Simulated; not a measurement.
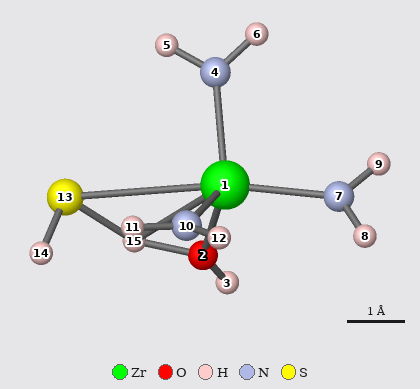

Figure 1. The structure as given in the input (ball-and-stick view, seen at a tilt; atoms are numbered from 1 in the order of the input). Sticks mark near contacts.

Molecular dynamics, with input and output: ZrN3H9SO (part 1 of 3)

System: ZrN3H9SO.
Method: RHF/def2-SVP.

It belongs to a series of runs on one base structure; here: dynamics from the highest image of the converged band. Figures and captions count atoms from 1; the log counts them from 0 in places.

The input:
```yaml
crystal:
  periodic: [false, false, false]
  atoms:
    - { symbol: Zr, position_ang: [0.025946, -0.265478, -0.07853] }
    - { symbol: O, position_ang: [-0.191195, -0.308573, 2.039126] }
    - { symbol: H, position_ang: [-0.446498, 0.230227, 2.772286] }
    - { symbol: "N", position_ang: [1.95401, 0.070564, -0.698719] }
    - { symbol: H, position_ang: [2.70698, -0.592195, -0.628418] }
    - { symbol: H, position_ang: [2.273782, 0.856972, -1.237748] }
    - { symbol: "N", position_ang: [-0.882905, 1.501705, -0.570362] }
    - { symbol: H, position_ang: [-1.860932, 1.624058, -0.774525] }
    - { symbol: H, position_ang: [-0.438828, 2.40072, -0.654095] }
    - { symbol: "N", position_ang: [-1.13842, -1.622214, -1.099627] }
    - { symbol: H, position_ang: [-0.993005, -2.615551, -1.146479] }
    - { symbol: H, position_ang: [-1.843478, -1.378999, -1.774952] }
    - { symbol: S, position_ang: [1.172577, -2.613737, 1.446452] }
    - { symbol: H, position_ang: [0.129535, -3.446111, 1.374914] }
    - { symbol: H, position_ang: [0.410131, -1.397487, 2.142777] }
basis:
  gaussian: { orbitals: def2-SVP }
hamiltonian:
  xc: hf
md:
  timestep: 0.5
  n_steps: 200
  ensemble: nve
  temperature: 300.0
  initial_velocities: maxwell_boltzmann
  seed: 2166
```

Command:
```bash
dft run input.yaml --threads 4 --pin off --max-ram 5120MiB --backend cpu --events-out ev --progress --plain --runs-dir out
```

Output:
```
Engine: dft, aarch64-unknown-linux-gnu
Functional definition: HF
  exchange = exact_x
  correlation = 0
1640 factors; integrals over basis functions are off by at most 4.7e-4 eV
mean field evaluation 1: about -18694.6156 eV, gradient 6.5e1 eV
mean field evaluation 2: about -18694.7575 eV, gradient 6.5e1 eV
mean field evaluation 4: about -18703.5562 eV, gradient 4.0e0 eV
mean field evaluation 8: about -18703.6420 eV, gradient 1.1e-1 eV
mean field -18703.64207150 eV, -687.3461683438 hartree, gradient 3.1e-5 eV, S^2 0.000000; 0 other end points of the search recorded, 0 dependent functions left out
the calculation of the forces begins
reference -18703.64207150 eV, -687.3461683438 hartree; 33, 33 occupied and 117, 117 virtual orbitals, 1640 factors
md step     0: t =     0.00 fs  T =   300.0 K  F+E_penalty+E_count = -18703.64207150 eV  E_kin = 0.504114 eV  conserved = -18703.13795751 eV  (37 SCF iters)
these checks for a lower state are left out or cut short: starts, cluster_reference, orbital_swaps, neighbouring_geometries, increment
1640 factors; integrals over basis functions are off by at most 4.8e-4 eV
mean field evaluation 16: about -18703.6241 eV, gradient 1.2e-3 eV
mean field -18703.62407755 eV, -687.3455070782 hartree, gradient 7.1e-5 eV, S^2 0.000000; 0 other end points of the search recorded, 0 dependent functions left out
the calculation of the forces begins
reference -18703.62407755 eV, -687.3455070782 hartree; 33, 33 occupied and 117, 117 virtual orbitals, 1640 factors
md step     1: t =     0.50 fs  T =   289.6 K  F+E_penalty+E_count = -18703.62407755 eV  E_kin = 0.486658 eV  conserved = -18703.13741987 eV  (36 SCF iters)
[... from here on the SCF iterations and repeated set-up lines of each step are left out, up to the last step ...]
md step     2: t =     1.00 fs  T =   263.8 K  F+E_penalty+E_count = -18703.57948368 eV  E_kin = 0.443223 eV  conserved = -18703.13626097 eV  (36 SCF iters)
md step     3: t =     1.50 fs  T =   232.7 K  F+E_penalty+E_count = -18703.52602586 eV  E_kin = 0.390971 eV  conserved = -18703.13505461 eV  (36 SCF iters)
md step     4: t =     2.00 fs  T =   207.1 K  F+E_penalty+E_count = -18703.48236587 eV  E_kin = 0.348032 eV  conserved = -18703.13433431 eV  (36 SCF iters)
md step     5: t =     2.50 fs  T =   193.7 K  F+E_penalty+E_count = -18703.45979362 eV  E_kin = 0.325442 eV  conserved = -18703.13435131 eV  (36 SCF iters)
md step     6: t =     3.00 fs  T =   192.4 K  F+E_penalty+E_count = -18703.45822167 eV  E_kin = 0.323226 eV  conserved = -18703.13499553 eV  (36 SCF iters)
md step     7: t =     3.50 fs  T =   197.5 K  F+E_penalty+E_count = -18703.46775522 eV  E_kin = 0.331852 eV  conserved = -18703.13590359 eV  (36 SCF iters)
md step     8: t =     4.00 fs  T =   201.0 K  F+E_penalty+E_count = -18703.47431786 eV  E_kin = 0.337680 eV  conserved = -18703.13663809 eV  (36 SCF iters)
md step     9: t =     4.50 fs  T =   196.2 K  F+E_penalty+E_count = -18703.46659795 eV  E_kin = 0.329767 eV  conserved = -18703.13683122 eV  (36 SCF iters)
md step    10: t =     5.00 fs  T =   181.8 K  F+E_penalty+E_count = -18703.44184998 eV  E_kin = 0.305529 eV  conserved = -18703.13632117 eV  (36 SCF iters)
md step    11: t =     5.50 fs  T =   162.5 K  F+E_penalty+E_count = -18703.40827176 eV  E_kin = 0.272982 eV  conserved = -18703.13528938 eV  (36 SCF iters)
md step    12: t =     6.00 fs  T =   147.4 K  F+E_penalty+E_count = -18703.38195803 eV  E_kin = 0.247690 eV  conserved = -18703.13426842 eV  (37 SCF iters)
md step    13: t =     6.50 fs  T =   145.6 K  F+E_penalty+E_count = -18703.37861116 eV  E_kin = 0.244736 eV  conserved = -18703.13387509 eV  (36 SCF iters)
md step    14: t =     7.00 fs  T =   160.6 K  F+E_penalty+E_count = -18703.40420541 eV  E_kin = 0.269818 eV  conserved = -18703.13438730 eV  (36 SCF iters)
md step    15: t =     7.50 fs  T =   187.6 K  F+E_penalty+E_count = -18703.45084387 eV  E_kin = 0.315309 eV  conserved = -18703.13553458 eV  (36 SCF iters)
md step    16: t =     8.00 fs  T =   216.7 K  F+E_penalty+E_count = -18703.50084942 eV  E_kin = 0.364151 eV  conserved = -18703.13669845 eV  (36 SCF iters)
md step    17: t =     8.50 fs  T =   237.4 K  F+E_penalty+E_count = -18703.53616757 eV  E_kin = 0.398850 eV  conserved = -18703.13731746 eV  (37 SCF iters)
md step    18: t =     9.00 fs  T =   243.9 K  F+E_penalty+E_count = -18703.54705131 eV  E_kin = 0.409883 eV  conserved = -18703.13716880 eV  (37 SCF iters)
md step    19: t =     9.50 fs  T =   237.6 K  F+E_penalty+E_count = -18703.53565598 eV  E_kin = 0.399249 eV  conserved = -18703.13640702 eV  (36 SCF iters)
md step    20: t =    10.00 fs  T =   225.1 K  F+E_penalty+E_count = -18703.51372274 eV  E_kin = 0.378269 eV  conserved = -18703.13545368 eV  (37 SCF iters)
md step    21: t =    10.50 fs  T =   215.0 K  F+E_penalty+E_count = -18703.49603636 eV  E_kin = 0.361228 eV  conserved = -18703.13480865 eV  (36 SCF iters)
md step    22: t =    11.00 fs  T =   213.0 K  F+E_penalty+E_count = -18703.49271315 eV  E_kin = 0.357904 eV  conserved = -18703.13480920 eV  (36 SCF iters)
md step    23: t =    11.50 fs  T =   219.4 K  F+E_penalty+E_count = -18703.50405329 eV  E_kin = 0.368608 eV  conserved = -18703.13544483 eV  (36 SCF iters)
md step    24: t =    12.00 fs  T =   228.7 K  F+E_penalty+E_count = -18703.52072524 eV  E_kin = 0.384356 eV  conserved = -18703.13636924 eV  (36 SCF iters)
md step    25: t =    12.50 fs  T =   233.2 K  F+E_penalty+E_count = -18703.52905628 eV  E_kin = 0.391939 eV  conserved = -18703.13711692 eV  (36 SCF iters)
md step    26: t =    13.00 fs  T =   226.6 K  F+E_penalty+E_count = -18703.51818568 eV  E_kin = 0.380830 eV  conserved = -18703.13735581 eV  (39 SCF iters)
md step    27: t =    13.50 fs  T =   207.2 K  F+E_penalty+E_count = -18703.48523234 eV  E_kin = 0.348224 eV  conserved = -18703.13700822 eV  (39 SCF iters)
md step    28: t =    14.00 fs  T =   178.7 K  F+E_penalty+E_count = -18703.43655224 eV  E_kin = 0.300352 eV  conserved = -18703.13620038 eV  (39 SCF iters)
md step    29: t =    14.50 fs  T =   149.1 K  F+E_penalty+E_count = -18703.38570631 eV  E_kin = 0.250545 eV  conserved = -18703.13516137 eV  (40 SCF iters)
md step    30: t =    15.00 fs  T =   128.2 K  F+E_penalty+E_count = -18703.34959614 eV  E_kin = 0.215381 eV  conserved = -18703.13421502 eV  (39 SCF iters)
md step    31: t =    15.50 fs  T =   124.6 K  F+E_penalty+E_count = -18703.34314412 eV  E_kin = 0.209368 eV  conserved = -18703.13377611 eV  (39 SCF iters)
md step    32: t =    16.00 fs  T =   142.1 K  F+E_penalty+E_count = -18703.37298759 eV  E_kin = 0.238845 eV  conserved = -18703.13414284 eV  (40 SCF iters)
md step    33: t =    16.50 fs  T =   177.4 K  F+E_penalty+E_count = -18703.43327534 eV  E_kin = 0.298067 eV  conserved = -18703.13520796 eV  (39 SCF iters)
md step    34: t =    17.00 fs  T =   220.8 K  F+E_penalty+E_count = -18703.50750068 eV  E_kin = 0.371045 eV  conserved = -18703.13645527 eV  (39 SCF iters)
md step    35: t =    17.50 fs  T =   261.2 K  F+E_penalty+E_count = -18703.57629014 eV  E_kin = 0.438992 eV  conserved = -18703.13729834 eV  (39 SCF iters)
md step    36: t =    18.00 fs  T =   290.9 K  F+E_penalty+E_count = -18703.62623653 eV  E_kin = 0.488787 eV  conserved = -18703.13744991 eV  (39 SCF iters)
md step    37: t =    18.50 fs  T =   307.8 K  F+E_penalty+E_count = -18703.65432920 eV  E_kin = 0.517284 eV  conserved = -18703.13704536 eV  (39 SCF iters)
md step    38: t =    19.00 fs  T =   315.2 K  F+E_penalty+E_count = -18703.66606986 eV  E_kin = 0.529585 eV  conserved = -18703.13648503 eV  (40 SCF iters)
md step    39: t =    19.50 fs  T =   317.5 K  F+E_penalty+E_count = -18703.66959430 eV  E_kin = 0.533470 eV  conserved = -18703.13612396 eV  (40 SCF iters)
md step    40: t =    20.00 fs  T =   318.0 K  F+E_penalty+E_count = -18703.67036804 eV  E_kin = 0.534327 eV  conserved = -18703.13604141 eV  (38 SCF iters)
md step    41: t =    20.50 fs  T =   317.6 K  F+E_penalty+E_count = -18703.66984001 eV  E_kin = 0.533762 eV  conserved = -18703.13607779 eV  (40 SCF iters)
md step    42: t =    21.00 fs  T =   316.3 K  F+E_penalty+E_count = -18703.66757088 eV  E_kin = 0.531491 eV  conserved = -18703.13607985 eV  (39 SCF iters)
md step    43: t =    21.50 fs  T =   313.8 K  F+E_penalty+E_count = -18703.66341450 eV  E_kin = 0.527356 eV  conserved = -18703.13605885 eV  (39 SCF iters)
md step    44: t =    22.00 fs  T =   310.3 K  F+E_penalty+E_count = -18703.65754998 eV  E_kin = 0.521474 eV  conserved = -18703.13607550 eV  (39 SCF iters)
md step    45: t =    22.50 fs  T =   305.8 K  F+E_penalty+E_count = -18703.64989620 eV  E_kin = 0.513858 eV  conserved = -18703.13603793 eV  (39 SCF iters)
md step    46: t =    23.00 fs  T =   301.0 K  F+E_penalty+E_count = -18703.64155002 eV  E_kin = 0.505805 eV  conserved = -18703.13574544 eV  (39 SCF iters)
md step    47: t =    23.50 fs  T =   298.9 K  F+E_penalty+E_count = -18703.63752363 eV  E_kin = 0.502347 eV  conserved = -18703.13517668 eV  (39 SCF iters)
md step    48: t =    24.00 fs  T =   304.8 K  F+E_penalty+E_count = -18703.64677576 eV  E_kin = 0.512117 eV  conserved = -18703.13465899 eV  (39 SCF iters)
md step    49: t =    24.50 fs  T =   322.9 K  F+E_penalty+E_count = -18703.67723613 eV  E_kin = 0.542564 eV  conserved = -18703.13467216 eV  (39 SCF iters)
md step    50: t =    25.00 fs  T =   353.1 K  F+E_penalty+E_count = -18703.72874864 eV  E_kin = 0.593307 eV  conserved = -18703.13544173 eV  (39 SCF iters)
md step    51: t =    25.50 fs  T =   388.7 K  F+E_penalty+E_count = -18703.78982516 eV  E_kin = 0.653115 eV  conserved = -18703.13670982 eV  (39 SCF iters)
md step    52: t =    26.00 fs  T =   418.8 K  F+E_penalty+E_count = -18703.84157522 eV  E_kin = 0.703708 eV  conserved = -18703.13786731 eV  (39 SCF iters)
md step    53: t =    26.50 fs  T =   433.6 K  F+E_penalty+E_count = -18703.86691811 eV  E_kin = 0.728621 eV  conserved = -18703.13829758 eV  (38 SCF iters)
md step    54: t =    27.00 fs  T =   429.8 K  F+E_penalty+E_count = -18703.85991585 eV  E_kin = 0.722215 eV  conserved = -18703.13770097 eV  (38 SCF iters)
md step    55: t =    27.50 fs  T =   413.0 K  F+E_penalty+E_count = -18703.83020726 eV  E_kin = 0.693926 eV  conserved = -18703.13628171 eV  (38 SCF iters)
md step    56: t =    28.00 fs  T =   395.7 K  F+E_penalty+E_count = -18703.79972277 eV  E_kin = 0.665008 eV  conserved = -18703.13471473 eV  (38 SCF iters)
md step    57: t =    28.50 fs  T =   391.9 K  F+E_penalty+E_count = -18703.79238806 eV  E_kin = 0.658565 eV  conserved = -18703.13382351 eV  (38 SCF iters)
md step    58: t =    29.00 fs  T =   409.2 K  F+E_penalty+E_count = -18703.82175808 eV  E_kin = 0.687657 eV  conserved = -18703.13410141 eV  (38 SCF iters)
md step    59: t =    29.50 fs  T =   445.2 K  F+E_penalty+E_count = -18703.88358963 eV  E_kin = 0.748163 eV  conserved = -18703.13542648 eV  (38 SCF iters)
md step    60: t =    30.00 fs  T =   488.2 K  F+E_penalty+E_count = -18703.95753909 eV  E_kin = 0.820364 eV  conserved = -18703.13717529 eV  (38 SCF iters)
md step    61: t =    30.50 fs  T =   522.4 K  F+E_penalty+E_count = -18704.01649615 eV  E_kin = 0.877910 eV  conserved = -18703.13858652 eV  (38 SCF iters)
md step    62: t =    31.00 fs  T =   535.1 K  F+E_penalty+E_count = -18704.03827410 eV  E_kin = 0.899166 eV  conserved = -18703.13910807 eV  (38 SCF iters)
md step    63: t =    31.50 fs  T =   521.2 K  F+E_penalty+E_count = -18704.01434014 eV  E_kin = 0.875763 eV  conserved = -18703.13857668 eV  (38 SCF iters)
md step    64: t =    32.00 fs  T =   485.2 K  F+E_penalty+E_count = -18703.95258268 eV  E_kin = 0.815352 eV  conserved = -18703.13723045 eV  (38 SCF iters)
md step    65: t =    32.50 fs  T =   439.2 K  F+E_penalty+E_count = -18703.87371135 eV  E_kin = 0.738102 eV  conserved = -18703.13560917 eV  (38 SCF iters)
md step    66: t =    33.00 fs  T =   397.8 K  F+E_penalty+E_count = -18703.80281634 eV  E_kin = 0.668453 eV  conserved = -18703.13436340 eV  (38 SCF iters)
md step    67: t =    33.50 fs  T =   372.1 K  F+E_penalty+E_count = -18703.75923705 eV  E_kin = 0.625267 eV  conserved = -18703.13396969 eV  (38 SCF iters)
md step    68: t =    34.00 fs  T =   365.8 K  F+E_penalty+E_count = -18703.74920500 eV  E_kin = 0.614727 eV  conserved = -18703.13447773 eV  (39 SCF iters)
md step    69: t =    34.50 fs  T =   374.7 K  F+E_penalty+E_count = -18703.76505487 eV  E_kin = 0.629569 eV  conserved = -18703.13548563 eV  (39 SCF iters)
md step    70: t =    35.00 fs  T =   389.8 K  F+E_penalty+E_count = -18703.79134663 eV  E_kin = 0.654965 eV  conserved = -18703.13638137 eV  (38 SCF iters)
md step    71: t =    35.50 fs  T =   403.2 K  F+E_penalty+E_count = -18703.81422620 eV  E_kin = 0.677529 eV  conserved = -18703.13669749 eV  (39 SCF iters)
md step    72: t =    36.00 fs  T =   412.0 K  F+E_penalty+E_count = -18703.82862187 eV  E_kin = 0.692247 eV  conserved = -18703.13637459 eV  (38 SCF iters)
md step    73: t =    36.50 fs  T =   418.6 K  F+E_penalty+E_count = -18703.83919726 eV  E_kin = 0.703395 eV  conserved = -18703.13580205 eV  (39 SCF iters)
md step    74: t =    37.00 fs  T =   427.8 K  F+E_penalty+E_count = -18703.85449199 eV  E_kin = 0.718924 eV  conserved = -18703.13556776 eV  (38 SCF iters)
md step    75: t =    37.50 fs  T =   441.6 K  F+E_penalty+E_count = -18703.87814526 eV  E_kin = 0.742135 eV  conserved = -18703.13601010 eV  (38 SCF iters)
md step    76: t =    38.00 fs  T =   456.4 K  F+E_penalty+E_count = -18703.90386732 eV  E_kin = 0.766955 eV  conserved = -18703.13691238 eV  (38 SCF iters)
md step    77: t =    38.50 fs  T =   464.8 K  F+E_penalty+E_count = -18703.91859945 eV  E_kin = 0.780957 eV  conserved = -18703.13764210 eV  (38 SCF iters)
md step    78: t =    39.00 fs  T =   460.7 K  F+E_penalty+E_count = -18703.91178827 eV  E_kin = 0.774139 eV  conserved = -18703.13764958 eV  (38 SCF iters)
md step    79: t =    39.50 fs  T =   444.3 K  F+E_penalty+E_count = -18703.88352194 eV  E_kin = 0.746627 eV  conserved = -18703.13689517 eV  (39 SCF iters)
md step    80: t =    40.00 fs  T =   422.2 K  F+E_penalty+E_count = -18703.84524831 eV  E_kin = 0.709392 eV  conserved = -18703.13585667 eV  (41 SCF iters)
md step    81: t =    40.50 fs  T =   403.3 K  F+E_penalty+E_count = -18703.81288685 eV  E_kin = 0.677760 eV  conserved = -18703.13512728 eV  (40 SCF iters)
md step    82: t =    41.00 fs  T =   394.6 K  F+E_penalty+E_count = -18703.79803317 eV  E_kin = 0.663044 eV  conserved = -18703.13498927 eV  (40 SCF iters)
md step    83: t =    41.50 fs  T =   397.5 K  F+E_penalty+E_count = -18703.80337017 eV  E_kin = 0.668011 eV  conserved = -18703.13535889 eV  (40 SCF iters)
md step    84: t =    42.00 fs  T =   409.0 K  F+E_penalty+E_count = -18703.82334252 eV  E_kin = 0.687301 eV  conserved = -18703.13604121 eV  (40 SCF iters)
md step    85: t =    42.50 fs  T =   422.5 K  F+E_penalty+E_count = -18703.84687770 eV  E_kin = 0.709994 eV  conserved = -18703.13688323 eV  (40 SCF iters)
md step    86: t =    43.00 fs  T =   429.9 K  F+E_penalty+E_count = -18703.86006363 eV  E_kin = 0.722385 eV  conserved = -18703.13767853 eV  (40 SCF iters)
md step    87: t =    43.50 fs  T =   423.6 K  F+E_penalty+E_count = -18703.84985230 eV  E_kin = 0.711776 eV  conserved = -18703.13807680 eV  (39 SCF iters)
md step    88: t =    44.00 fs  T =   399.9 K  F+E_penalty+E_count = -18703.80970912 eV  E_kin = 0.671982 eV  conserved = -18703.13772693 eV  (39 SCF iters)
md step    89: t =    44.50 fs  T =   362.0 K  F+E_penalty+E_count = -18703.74489987 eV  E_kin = 0.608317 eV  conserved = -18703.13658319 eV  (40 SCF iters)
md step    90: t =    45.00 fs  T =   320.1 K  F+E_penalty+E_count = -18703.67299796 eV  E_kin = 0.537935 eV  conserved = -18703.13506259 eV  (40 SCF iters)
md step    91: t =    45.50 fs  T =   287.7 K  F+E_penalty+E_count = -18703.61732638 eV  E_kin = 0.483462 eV  conserved = -18703.13386484 eV  (40 SCF iters)
md step    92: t =    46.00 fs  T =   275.4 K  F+E_penalty+E_count = -18703.59626920 eV  E_kin = 0.462746 eV  conserved = -18703.13352273 eV  (40 SCF iters)
md step    93: t =    46.50 fs  T =   286.4 K  F+E_penalty+E_count = -18703.61523468 eV  E_kin = 0.481188 eV  conserved = -18703.13404705 eV  (40 SCF iters)
md step    94: t =    47.00 fs  T =   316.1 K  F+E_penalty+E_count = -18703.66620355 eV  E_kin = 0.531153 eV  conserved = -18703.13505016 eV  (39 SCF iters)
md step    95: t =    47.50 fs  T =   355.5 K  F+E_penalty+E_count = -18703.73341308 eV  E_kin = 0.597310 eV  conserved = -18703.13610297 eV  (40 SCF iters)
md step    96: t =    48.00 fs  T =   394.6 K  F+E_penalty+E_count = -18703.79998045 eV  E_kin = 0.662994 eV  conserved = -18703.13698645 eV  (40 SCF iters)
md step    97: t =    48.50 fs  T =   425.0 K  F+E_penalty+E_count = -18703.85180517 eV  E_kin = 0.714178 eV  conserved = -18703.13762669 eV  (40 SCF iters)
md step    98: t =    49.00 fs  T =   441.0 K  F+E_penalty+E_count = -18703.87909255 eV  E_kin = 0.741127 eV  conserved = -18703.13796515 eV  (39 SCF iters)
md step    99: t =    49.50 fs  T =   440.1 K  F+E_penalty+E_count = -18703.87742315 eV  E_kin = 0.739534 eV  conserved = -18703.13788898 eV  (40 SCF iters)
md step   100: t =    50.00 fs  T =   423.7 K  F+E_penalty+E_count = -18703.84931702 eV  E_kin = 0.712007 eV  conserved = -18703.13731018 eV  (40 SCF iters)
md step   101: t =    50.50 fs  T =   398.0 K  F+E_penalty+E_count = -18703.80515317 eV  E_kin = 0.668831 eV  conserved = -18703.13632211 eV  (43 SCF iters)
md step   102: t =    51.00 fs  T =   372.5 K  F+E_penalty+E_count = -18703.76126845 eV  E_kin = 0.625982 eV  conserved = -18703.13528635 eV  (40 SCF iters)
md step   103: t =    51.50 fs  T =   356.7 K  F+E_penalty+E_count = -18703.73417695 eV  E_kin = 0.599463 eV  conserved = -18703.13471351 eV  (40 SCF iters)
md step   104: t =    52.00 fs  T =   355.8 K  F+E_penalty+E_count = -18703.73288335 eV  E_kin = 0.597945 eV  conserved = -18703.13493810 eV  (39 SCF iters)
md step   105: t =    52.50 fs  T =   367.9 K  F+E_penalty+E_count = -18703.75407898 eV  E_kin = 0.618254 eV  conserved = -18703.13582513 eV  (40 SCF iters)
md step   106: t =    53.00 fs  T =   385.3 K  F+E_penalty+E_count = -18703.78425671 eV  E_kin = 0.647423 eV  conserved = -18703.13683406 eV  (40 SCF iters)
```

Cost: a run of the calculation behind this (15 atoms in its input) needed 5.7 min on 4 threads of Arm Neoverse V2, with a peak memory of 0.43 GiB. The host was shared, so the time is rough. The program was a development build.
